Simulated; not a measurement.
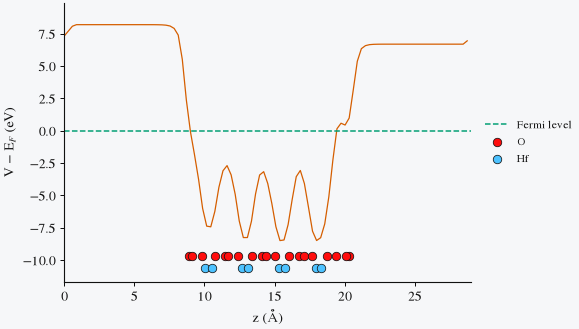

Plane-averaged electrostatic potential energy of an electron across the slab; circles at the bottom mark the heights of the atoms.

Structure: a (001) slab cut from HfO₂ (P2_1/c), of composition Hf₈O₁₉ (not the bulk's), ended by O planes, 27 atoms in the cell, the whole at its places in the relaxed adsorbed structure.

Method: DFT PBE+D3(BJ), scalar-relativistic, plane waves, PAW, no spin polarisation, 3×3×1 k mesh, Gaussian smearing of 0.05 eV.

> What is the work function?

The work function is 6.69 eV at the right face and 8.20 eV at the left.

> How thick are slab and vacuum?

The outermost atoms are 11.5 Å apart, which leaves 17.6 Å of vacuum in a cell 29.0 Å high.

The atoms aren't at rest in this cell (largest force 2.7 eV/Å), so the relaxed material can differ. Spin-orbit coupling is left out, which matters for Hf.

The PBE+D3(BJ) single point behind this (27 atoms in its input) needed 29 s of wall time on 4 threads of Intel Xeon 6975P-C (Granite Rapids), with a peak memory of 2.8 GiB. The host was shared, so the time is rough. The program was a development build.
